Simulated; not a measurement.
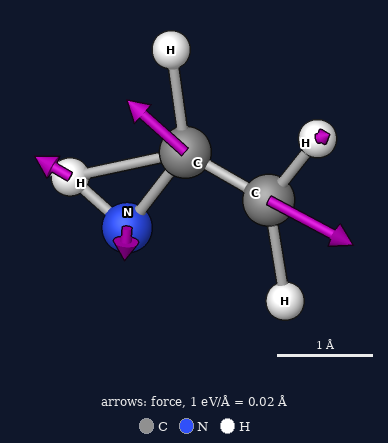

Starting geometry of C2H4N (multiplicity 2) with the computed forces as purple arrows. The picture is a ball-and-stick view, seen at a tilt.

These are results of UKS PBE-D4/def2-SVP, not measurements.

Input file:
```yaml
crystal:
  periodic: [false, false, false]
  atoms:
    - {symbol: C, position_ang: [-0.601212, 0.200223, -0.399593]}
    - {symbol: C, position_ang: [0.231057, 0.145805, 0.193971]}
    - {symbol: N, position_ang: [0.464641, -1.012040, 0.153280]}
    - {symbol: H, position_ang: [-1.056952, -0.729689, -0.898707]}
    - {symbol: H, position_ang: [-0.802080, 1.153033, -0.372371]}
    - {symbol: H, position_ang: [0.674013, 1.106245, 0.689382]}
    - {symbol: H, position_ang: [1.090532, -0.863576, 0.634038]}
basis:
  gaussian: {orbitals: def2-SVP}
magnetization: {spin_polarized: true, initial_magnetization: 1}
hamiltonian: {xc: pbe, dispersion: d4}
relax: {f_tol: 0.03, max_steps: 250}
```

Run as
```bash
dft run in.yaml --threads 2 --pin off --events-out ev --progress --plain --max-ram 4352MiB
```

### What follows when this structure is relaxed?

It isn't relaxed: the largest force vector, on C1, is 51.92 eV/Å. The final displacements follow the starting forces only in part (cosine between the two patterns 0.45). The largest move after the best rigid fit is that of H7, 0.66 Å. Largest moves by element: H 0.66 Å, N 0.39 Å, C 0.32 Å. Near-neighbour distances that change, for instance: C1–N3 1.706 → 2.376 Å, C2–H7 1.397 → 1.926 Å, C1–C2 1.024 → 1.409 Å, N3–H7 0.803 → 1.036 Å. Bond angles that change, for instance: C2–N3–H7 87.3° → 109.0°, C1–C2–N3 101.1° → 121.0°, C2–C1–H5 101.7° → 121.4°. After 8 accepted moves (9 points after the start) the energy has fallen by 1348.9 kJ/mol. Largest force component: 42 eV/Å at the start, 0.026 eV/Å at the end. The line search rejected the trial step at point 6 of the run, counted from 0. The run took 11 s on 2 threads of Intel Xeon Platinum 8375C @ 2.90GHz, on a shared host.
